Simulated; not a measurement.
# Bond angles in 78SiO₂–12MgO–6K₂O–4TiO₂ (mol %) glass

A 78SiO₂–12MgO–6K₂O–4TiO₂ (mol %) glass at 2.44 g/cm³. 147 atoms were melted at 4000 K with the pair potential of Pedone and co-workers (2006) and cooled to 300 K at 50 K/ps; the structure is a snapshot at 300 K.

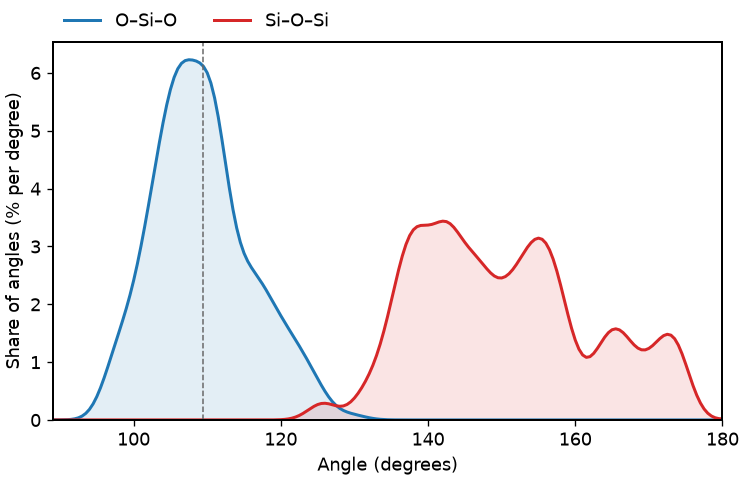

The O–Si–O angles average 109.3° with a standard deviation of 6.5°; every Si atom has four neighbours, and a regular tetrahedron has 109.5° (dashed). The Si–O–Si angles average 150.4° with a standard deviation of 11.8°. The order is thus within the units; the joints between them vary far more. The curves are smoothed by 2°.

Unless a measurement is named, the values are calculated.

The run (SCF, PBE, K6Mg6Ti2Si40O93, 147 atoms, k-mesh 1×1×1, cutoff 420 eV) took 64 s on 4 threads of Arm Neoverse N1, shared host.
